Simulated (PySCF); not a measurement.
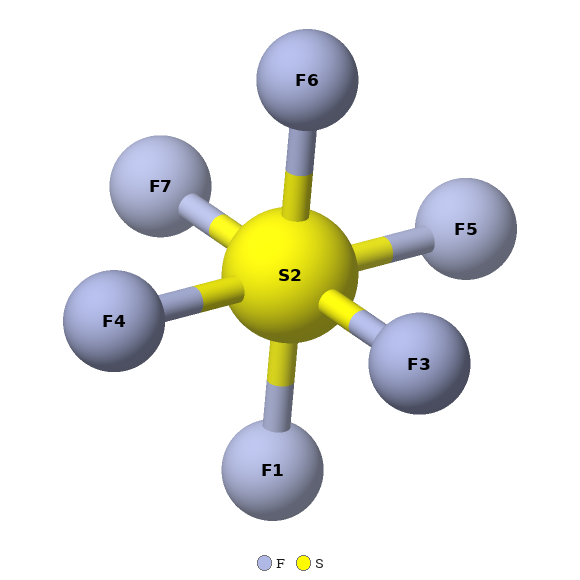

The geometry was computed by an optimisation with PBE0-D3(BJ)/def2-SVP. No frequency run is at hand to confirm it as a minimum. Properties computed with delta-SCF UKS HF, pcX-2 on the ionised atom, pcseg-1 elsewhere, spin-free X2C (PySCF 2.14.0).

Give the core-electron binding energies (to vacuum; p and d levels without spin–orbit splitting) of F1 1s, S2 1s, S2 2p, F3 1s, F4 1s, F6 1s, F7 1s.

```tsv
atom	level	binding energy (eV)
F1	1s	694.6
S2	1s	2492.8
S2	2p	181.9
F3	1s	694.6
F4	1s	694.6
F6	1s	694.6
F7	1s	694.6
```

Run time: the PySCF run behind this (7 atoms in its input) needed 38 s (wall time) on one thread of Arm Neoverse N1, with a peak memory of 0.54 GiB. The host was shared with other jobs.
